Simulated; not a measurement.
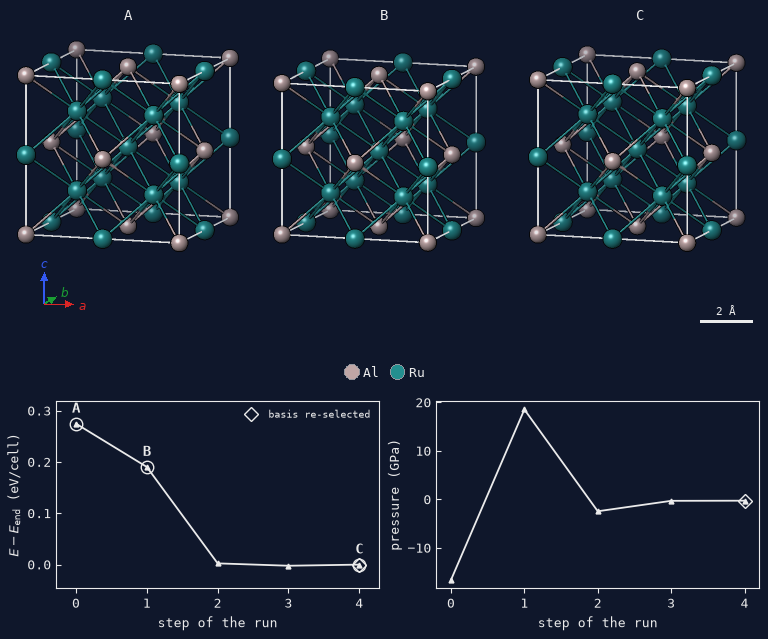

Frames of a relaxation of crystalline AlRu3 (a generated structure, set up in Fm-3m) (coarse preliminary run), marked on the history of the run. A ball-and-stick model of the conventional cell (4 times the calculation's cell), seen slightly off an axis. Lengths and directions refer to the drawn axes.

Level of theory: DFT PBE, scalar-relativistic, plane waves, PAW.

Input file:
```yaml
crystal:
  lattice:
    - [0.0, 3.12149489, 3.12149489]
    - [3.12149489, 0.0, 3.12149489]
    - [3.12149489, 3.12149489, 0.0]
  atoms:
    - { symbol: Al, position: [0.0, 0.0, 0.0] }
    - { symbol: Ru, position: [0.25, 0.25, 0.25] }
    - { symbol: Ru, position: [0.75, 0.75, 0.75] }
    - { symbol: Ru, position: [0.5, 0.5, 0.5] }
basis:
  ecutwfc: 420
kpoints:
  mp_grid: { grid: [6, 6, 6] }
hamiltonian:
  xc: pbe
scf:
  occupations: { method: gaussian, width: 0.1 }
  lower_state_search: "off"
output:
  forces: true
  stress: true
  eigenvalues: true
relax:
  adjacent_minimum: "off"
  f_tol: 0.04
  max_steps: 70
  cell: { stress_tol: 0.4 }
```

Run as
```bash
dft run input.yaml --threads 1 --pin off --max-ram 2560MiB --backend cpu --events-out ev --progress --plain --runs-dir out
```

Q: Describe the path.

A: After 3 accepted moves (4 points after the start) the energy has fallen by 0.275 eV per cell of the calculation. All forces vanish by symmetry, so only the cell relaxes. Pressure: −16.61 GPa at the start and −0.26 GPa at the end. At 1 point the geometry stayed and the basis and grid were re-selected for the new cell (energy shift of 2.2 meV per cell of the calculation at most each time). No atom moves by more than 0.005 Å relative to the cell. The drawn cell changes as follows: a = b = c 6.243 → 6.073 Å (−2.7 %); the volume changes by −7.9 %. Some distances before and after: Al1–Ru2 2.703 → 2.630 Å, Ru2–Ru4 2.703 → 2.630 Å. The space group stays Fm-3m (No. 225). Energy changes below include the shifts from bases selected anew. From step 0 to 1: volume −13.9 %, energy −84.4 meV per cell of the calculation. From step 1 to 4: volume +6.9 %, energy −0.190 eV per cell of the calculation.

Run time: the PBE cell relaxation behind this (4 atoms in its input) needed 9.2 s (wall time) on one thread of Arm Neoverse V1, with a peak memory of 0.32 GiB. The host was shared, and the program was a development build.
